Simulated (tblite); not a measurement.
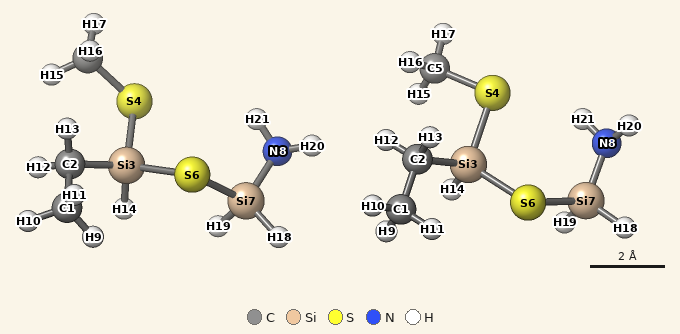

Two geometries of C3H13NS2Si2, drawn at one scale. One is the start of a relaxation, the other its converged end. The picture is a ball-and-stick view, seen at a tilt.

Theory: GFN2-xTB geometry optimisation, gas phase in tblite 0.8.0. 

### Which geometry has the lower energy?

The right one is the relaxed one. The largest move after the best rigid fit is that of H9, 1.37 Å. By element the largest moves are H 1.37 Å, S 0.93 Å, C 0.53 Å, N 0.42 Å, Si 0.20 Å. Some distances before and after: Si7–N8 1.784 → 1.712 Å, C5–H17 1.121 → 1.085 Å, C2–Si3 1.860 → 1.895 Å, C1–H10 1.123 → 1.088 Å. Among the angles between lasting bonds that change: H18–Si7–H19 107.5° → 117.6°, S6–Si7–H18 110.8° → 101.2°, Si7–N8–H20 111.9° → 118.8°. Among other motions, groups turn about Si3–S4 by about 65°, C1–C2 by about 45°, S6–Si7 by about 30°. After 188 geometry steps the energy has fallen by 0.657 eV.

The GFN2-xTB geometry optimisation behind this (21 atoms in its input) needed 3.8 s (wall time) on one thread of Arm Neoverse N1, with a peak memory of 0.18 GiB. The host was shared with other jobs, which can slow a run.
